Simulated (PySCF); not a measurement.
Consider C7H5BrO2Ru (SMILES [O+]#[C-]->[Ru+]1234([Br])(<-[C-]#[O+])<-[cH]5[cH]->1[cH]->2[cH-]->3[cH]->45).

Input file:

```
{"job": {"kind": "uv", "xc": "PBE0", "basis": "def2-SVPD", "ip": true, "nstates": 10}, "charge": 0, "multiplicity": 1}
Ru    -0.128611    -0.074178    -0.705054
C     -1.074557     0.106078     1.326891
C     -0.100549     1.143861     1.133620
C      1.173129     0.528398     0.970659
C      0.995611    -0.893896     1.062199
C     -0.387254    -1.136369     1.278234
H     -2.142211     0.241465     1.487449
H     -0.293992     2.215486     1.140030
H      2.119019     1.049287     0.829788
H      1.774468    -1.649969     0.985897
H     -0.855257    -2.118719     1.323858
C      1.180122    -0.092986    -2.032961
O      2.010922    -0.102528    -2.818479
C     -1.205848     1.041965    -1.741434
O     -1.876904     1.739666    -2.349513
Br    -1.222450    -2.031491    -1.824753
```

Run with:

```sh
OMP_NUM_THREADS=1 python probes_run.py task.json out
```

Geometry: PBE0-D3(BJ)/def2-SVP; core potentials replace the inner electrons of Ru.

Level of theory: PBE0/def2-SVPD, SCF density, gas phase, scalar-relativistic core potentials on the heavy atoms in PySCF.

What can the converged electron density and electron localisation function tell about the bonding?

C–C (1.42 Å): ρ is about 2 e/Å³ halfway; the ELF peaks at about 0.95 between the atoms, as expected for localised, covalent bonding.
C–H (1.09 Å): ρ at the midpoint is about 2 e/Å³; the ELF climbs to about 1 towards the hydrogen, as it does in any bond to H: a covalent bond by its length.

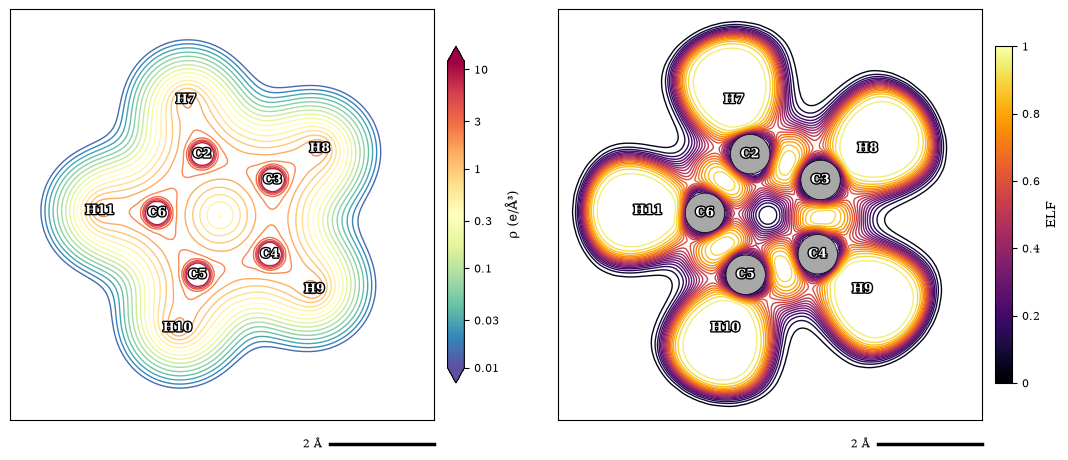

Computed electron density and electron localisation function on the plane of atoms C5, C4 and H9, in this order. Grey discs cover the atomic cores in the ELF map. 

The TDDFT PBE0/def2-SVPD run behind this (16 atoms in its input) took 13 min of wall time on one thread of AMD EPYC, with a peak memory of 1.7 GiB. The host was shared with other jobs, which can slow a run.
